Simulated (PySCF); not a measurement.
## Electronic structure of C₃H₆FNSSi₂ in real space

Input

```
{"job": {"xc": "mPW1PW91", "basis": "pcSseg-1", "solvent": "acetonitrile", "kind": "nmr", "pop": true}, "charge": 0, "multiplicity": 1}
F      3.639659    -1.129661     0.618970
C      2.376958    -0.818092     0.399917
N      1.932419     0.374577     0.373803
C      0.591065     0.403429     0.126868
Si    -0.203797     2.110868     0.060166
C      0.007893    -0.820819    -0.038395
Si    -1.770032    -1.307557    -0.390921
S      1.203566    -2.079550     0.123575
H      0.849199     3.089924     0.301136
H     -1.242949     2.179158     1.091509
H     -0.807211     2.289872    -1.263440
H     -2.232709    -2.167357     0.700126
H     -2.546994    -0.073380    -0.474002
H     -1.797742    -2.051886    -1.651479
```

Run with:

```sh
OMP_NUM_THREADS=1 python ens_run.py task.json out
```

Geometry: GFN2-xTB.

Method: PySCF 2.14.0, mPW1PW91/pcSseg-1, SCF density, in a acetonitrile solvent model, non-relativistic.

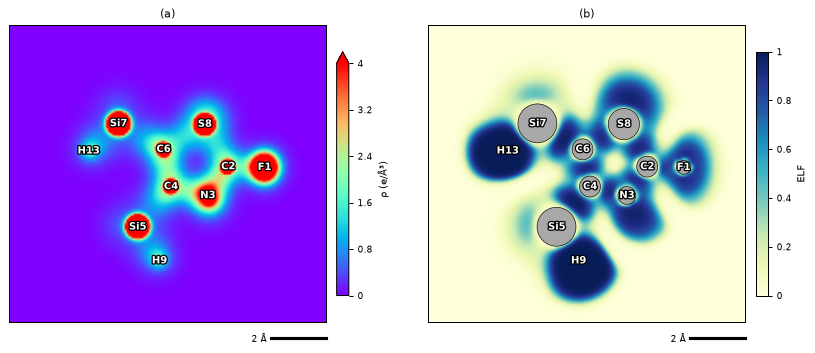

Figure 1. (a) total electron density; (b) electron localisation function on the plane of atoms C4, C6 and S8. Grey discs cover the atomic cores in the ELF map.

Q: Describe what can be read from this map.

A: Atoms in the plane: F, C, N, Si, S and H.
C–N (1.27 Å): ρ is about 2.8 e/Å³ halfway; the ELF peaks at about 0.90 between the atoms (localised, covalent bonding).
C–F (1.32 Å): ρ at the midpoint is about 2.4 e/Å³; the ELF peaks at about 0.85 between the atoms (a polar covalent bond).
C–C (1.37 Å): the density is about 2.1 e/Å³ at the midpoint; the ELF peaks at about 0.95 between the atoms (a covalent bond).
C–S (1.74 Å): the density is about 1.4 e/Å³ at the midpoint; the ELF peaks at about 0.90 between the atoms, as expected for localised, covalent bonding.
C–Si (1.88 Å): the density is about 0.92 e/Å³ at the midpoint; the ELF peaks at about 0.95 between the atoms, as expected for a shared electron pair.
The ELF also peaks beside N3, F1 and S8, away from the bonds: lone-pair regions.

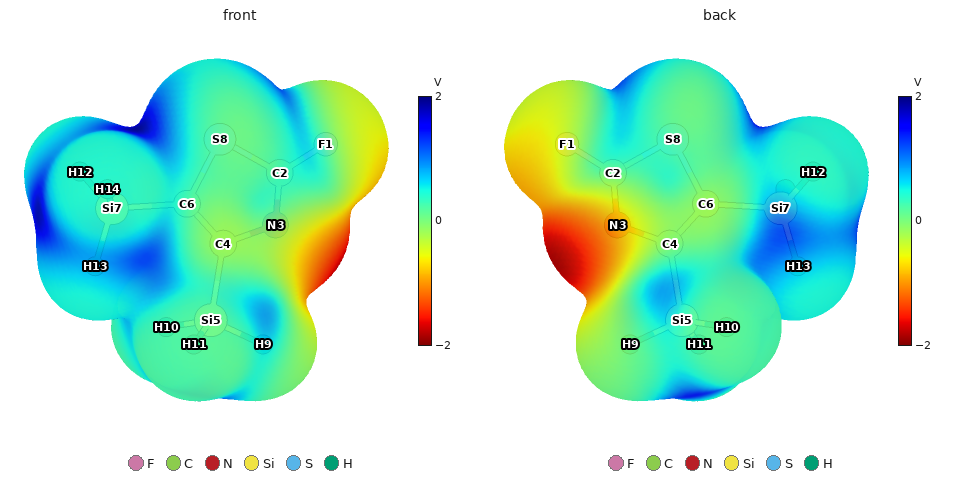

Figure 2. The molecular electrostatic potential painted on the density surface at 0.002 e/bohr³, seen from the front and from behind; red is negative and blue positive.

Q: Where is the surface potential most negative and most positive?

A: The most negative region (about −1.8 V) lies over N3, the most positive (about +1.8 V) over Si7 and S8. N3 is a likely acceptor of a hydrogen bond.

Q: How polar is the molecule by this calculation?

A: Its dipole moment is 3.08 D.

Run time: the mPW1PW91/pcSseg-1 NMR shielding run behind this (14 atoms in its input) took 2.2 min (wall time) on one thread of Intel Xeon at 2.5 GHz, with a peak memory of 0.95 GiB. The host was shared with other jobs.
